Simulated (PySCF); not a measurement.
# Two attempts at C2H5S (SMILES [CH2]SC)

Wanted: energy and gradient of C2H5S, UHF/ANO-pVDZ (density fitting).

The calculation is run with PySCF 2.14.0.

5 further runs of the same task are left out: 2 that didn't finish, 3 set aside as unsound or not needed.

## Step 1: The structure to begin with

C2H5S has 8 atoms, charge 0, and is taken as a doublet. SMILES: `[CH2]SC`. The shape is that of a PBE0-D4/def2-TZVP optimisation. This is one conformer, not always the lowest.

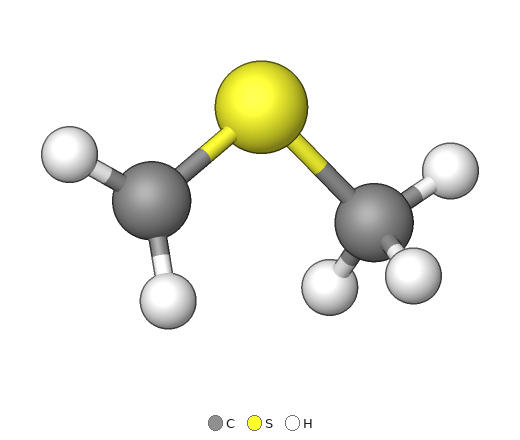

Viewed from a chosen angle; carbon grey, sulfur yellow, hydrogen white.

## Step 2: The input as first written

calc.py reads:

```python
from pyscf import gto

system = gto.M(
    atom='''
C       -0.766700       1.107100      -0.688200
S        0.844300       0.622200      -0.483100
C        0.650100      -0.872700       0.489300
H       -1.572500       0.620600      -0.157700
H       -0.947600       1.994700      -1.276200
H        0.157500      -0.650800       1.437000
H        1.649000      -1.260500       0.688000
H        0.077800      -1.617600      -0.064800
''',
    verbose=3,
    basis='cc-pcvdz',
    max_memory=1860,
    spin=1,
)

calc0 = system.UHF()
calc0 = calc0.density_fit()
calc0.max_cycle = 100
calc0.kernel()
if not calc0.converged:
    calc0 = calc0.newton().run(calc0.mo_coeff, calc0.mo_occ)

energy = calc0.e_tot
print(f'total energy: {energy:.8f} hartree')
grad = calc0.nuc_grad_method().kernel()
calc0.analyze()
```

Run with:

```bash
OMP_NUM_THREADS=1 python calc.py
```

Log:

```text
pyscf.lib.exceptions.BasisNotFoundError: Basis set not found for H in cc-pcvdz
```

It took 0.46 s on 1 thread of Arm Neoverse V2, shared host; peak memory 0.1 GiB.

## Step 3: Diagnosis

The program refused the input.

The telling line is `pyscf.lib.exceptions.BasisNotFoundError: Basis set not found for H in cc-pcvdz`. What is wrong: the program or basis doesn't cover what is asked for. To mend it: basis set ANO-pVDZ in place of cc-pCVDZ.

## Step 4: The mended input

input.py reads:

```python
import pyscf.grad
from pyscf import gto

system = gto.M(
    atom='''
C   -0.766700   1.107100  -0.688200
S    0.844300   0.622200  -0.483100
C    0.650100  -0.872700   0.489300
H   -1.572500   0.620600  -0.157700
H   -0.947600   1.994700  -1.276200
H    0.157500  -0.650800   1.437000
H    1.649000  -1.260500   0.688000
H    0.077800  -1.617600  -0.064800
''',
    basis='ano-pvdz',
    spin=1,
    verbose=3,
    max_memory=1860,
)

mf = system.UHF()
mf = mf.density_fit()
mf.max_cycle = 100
mf.kernel()
if not mf.converged:
    mf = mf.newton().run(mf.mo_coeff, mf.mo_occ)

e_final = mf.e_tot
print(f'total energy: {e_final:.8f} hartree')
grad = mf.Gradients().kernel()
dip = mf.dip_moment()
pop, q = mf.mulliken_pop()
```

Run with:

```bash
OMP_NUM_THREADS=1 python input.py
```

Log:

```text
WARN: Even tempered Gaussians are generated as DF auxbasis for  C H S

converged SCF energy = -476.16945385226  <S^2> = 0.76946512  2S+1 = 2.0193713
total energy: -476.16945385 hartree
--------------- DFUHF gradients ---------------
         x                y                z
0 C     0.0218389960    -0.0060915938     0.0028340630
1 S    -0.0198574325    -0.0006807331     0.0013892450
2 C     0.0024302465     0.0088675112    -0.0057715337
3 H    -0.0031908687    -0.0034170315     0.0027731497
4 H     0.0002282931     0.0038723343    -0.0030170575
5 H    -0.0026891174     0.0017763258     0.0043777082
6 H     0.0043858116    -0.0012855390     0.0006919105
7 H    -0.0031459286    -0.0030412738    -0.0032774852
----------------------------------------------
Dipole moment(X, Y, Z, Debye): -0.76814, -1.01939,  0.80602
 ** Mulliken pop       alpha | beta **
pop of  0 C 1s        0.99988 | 1.00050
pop of  0 C 2s        0.66817 | 0.57540
pop of  0 C 3s       -0.00207 | -0.00261
pop of  0 C 2px       0.47227 | 0.40816
pop of  0 C 2py       0.69017 | 0.35580
pop of  0 C 2pz       0.80393 | 0.25339
pop of  0 C 3px      -0.00553 | -0.00689
pop of  0 C 3py      -0.01122 | -0.00730
pop of  0 C 3pz      -0.01225 | -0.00266
pop of  0 C 3dxy      0.00838 | 0.00961
pop of  0 C 3dyz      0.00262 | 0.00848
pop of  0 C 3dz^2     0.00176 | 0.00264
pop of  0 C 3dxz      0.00971 | 0.01236
pop of  0 C 3dx2-y2    0.00982 | 0.01053
pop of  1 S 1s        1.00000 | 1.00000
pop of  1 S 2s        0.99987 | 0.99989
pop of  1 S 3s        0.88019 | 0.87888
pop of  1 S 4s       -0.00574 | -0.00484
pop of  1 S 2px       1.00000 | 0.99999
pop of  1 S 2py       1.00007 | 1.00006
pop of  1 S 2pz       1.00004 | 1.00003
pop of  1 S 3px       0.58673 | 0.63756
pop of  1 S 3py       0.63394 | 0.60929
pop of  1 S 3pz       0.85663 | 0.75492
pop of  1 S 4px      -0.00599 | -0.00532
pop of  1 S 4py      -0.00988 | -0.00441
pop of  1 S 4pz      -0.01374 | -0.00380
pop of  1 S 3dxy      0.02492 | 0.01848
pop of  1 S 3dyz      0.01923 | 0.01768
pop of  1 S 3dz^2     0.01305 | 0.01045
pop of  1 S 3dxz      0.02414 | 0.01215
pop of  1 S 3dx2-y2    0.03273 | 0.02956
pop of  2 C 1s        1.00001 | 1.00000
pop of  2 C 2s        0.60890 | 0.61021
pop of  2 C 3s       -0.00334 | -0.00345
pop of  2 C 2px       0.54001 | 0.54050
pop of  2 C 2py       0.46436 | 0.46975
pop of  2 C 2pz       0.50201 | 0.50572
pop of  2 C 3px      -0.00784 | -0.00725
pop of  2 C 3py      -0.00746 | -0.00765
pop of  2 C 3pz      -0.00665 | -0.00794
pop of  2 C 3dxy      0.00895 | 0.00899
pop of  2 C 3dyz      0.01134 | 0.01120
pop of  2 C 3dz^2     0.01189 | 0.01040
pop of  2 C 3dxz      0.00852 | 0.00783
pop of  2 C 3dx2-y2    0.00966 | 0.00946
pop of  3 H 1s        0.40390 | 0.47116
pop of  3 H 2s       -0.00653 | -0.00745
pop of  3 H 2px       0.00887 | 0.00755
pop of  3 H 2py       0.00870 | 0.00438
pop of  3 H 2pz       0.01068 | 0.00390
pop of  4 H 1s        0.39691 | 0.46323
pop of  4 H 2s       -0.00374 | -0.00493
pop of  4 H 2px       0.00447 | 0.00448
pop of  4 H 2py       0.01205 | 0.00741
pop of  4 H 2pz       0.01114 | 0.00408
pop of  5 H 1s        0.43984 | 0.43240
pop of  5 H 2s       -0.01022 | -0.00868
pop of  5 H 2px       0.00563 | 0.00572
pop of  5 H 2py       0.00435 | 0.00451
pop of  5 H 2pz       0.00866 | 0.00884
pop of  6 H 1s        0.43093 | 0.43248
pop of  6 H 2s       -0.00530 | -0.00537
pop of  6 H 2px       0.00999 | 0.01004
pop of  6 H 2py       0.00486 | 0.00497
pop of  6 H 2pz       0.00460 | 0.00472
pop of  7 H 1s        0.43952 | 0.43039
pop of  7 H 2s       -0.01012 | -0.00863
pop of  7 H 2px       0.00608 | 0.00621
pop of  7 H 2py       0.00646 | 0.00672
pop of  7 H 2pz       0.00604 | 0.00611
In total            17.00000 | 16.00000
 ** Mulliken atomic charges   ( Nelec_alpha | Nelec_beta ) **
charge of  0C =     -0.25305  (     3.63565      2.61740 )
charge of  1S =      0.01321  (     8.03620      7.95059 )
charge of  2C =     -0.28814  (     3.14036      3.14778 )
charge of  3H =      0.09482  (     0.42563      0.47955 )
charge of  4H =      0.10491  (     0.42083      0.47426 )
charge of  5H =      0.10895  (     0.44826      0.44278 )
charge of  6H =      0.10808  (     0.44509      0.44683 )
charge of  7H =      0.11122  (     0.44798      0.44080 )
```

It took 16 s on 1 thread of Arm Neoverse V2, shared host; peak memory 0.22 GiB.

## Step 5: What came out

At UHF/ANO-pVDZ (density fitting):

| quantity | value |
| --- | --- |
| total energy | -476.16945 Eh |
| dipole moment | 1.51 D |
| HOMO energy (highest over α and β) | -7.90 eV |
| LUMO energy (lowest over α and β) | 3.64 eV |
| ⟨S²⟩ | 0.769 |
| largest force on an atom | 1.175 eV/Å |

Mulliken charges run from -0.29 on C3 to +0.11 on H8. The largest force is 1.17 eV/Å: the shape isn't a stationary point for this species at this level.
